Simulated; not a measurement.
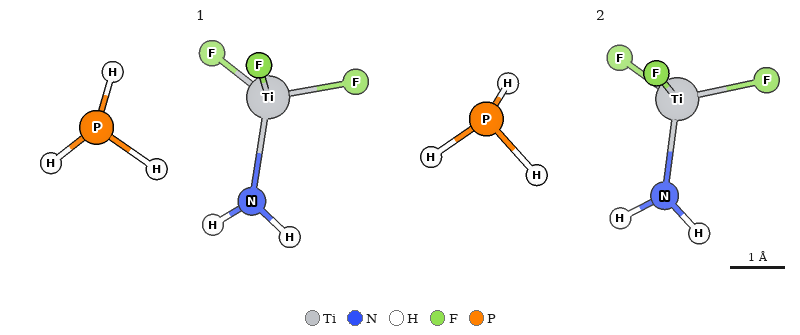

Two geometries of TiPNH5F3, drawn at one scale. One is the start of a relaxation, the other its converged end. The picture is a ball-and-stick view, seen at a tilt.

The calculation used RKS PBE0-D4/def2-SVP. Settings: no spin polarisation; force threshold 0.03 eV/Å; at most 50 steps.

**Which of the two is the end point?**

Structure 2 is the relaxed one. The run was meant to prepare an end point of a later path (reaction) calculation, from a guessed geometry; whether the relaxed structure still is that end point isn't judged here. An H atom moves most after the best rigid fit: 0.52 Å. Largest moves by element: H 0.52 Å, N 0.32 Å, P 0.26 Å, F 0.23 Å, Ti 0.19 Å. Some distances before and after: H–Ti 2.759 → 3.377 Å, N–Ti 1.981 → 1.840 Å, F–Ti 1.741 → 1.748 Å. Bond angles that change, for instance: F–Ti–F 109.9° → 114.5°, N–Ti–F 110.8° → 107.3°, Ti–N–H 122.3° → 124.9°. The energy falls by 26.5 kJ/mol in 13 geometry steps. The largest force component goes from 2.3 to 0.024 eV/Å.

Limits of the set-up: the start holds two separate molecules, 2.3 Å apart at their closest, whose relative position is a soft coordinate.

Timing: the PBE0-D4/def2-SVP relaxation behind this (11 atoms in its input) took 40 s on 4 threads of Arm Neoverse V2, with a peak memory of 0.38 GiB. The command was `dft run input.yaml --threads 4 --pin off --max-ram 5120MiB --backend cpu --events-out ev --progress --plain --runs-dir out`. The host was shared, so the time is rough. The program was a development build.
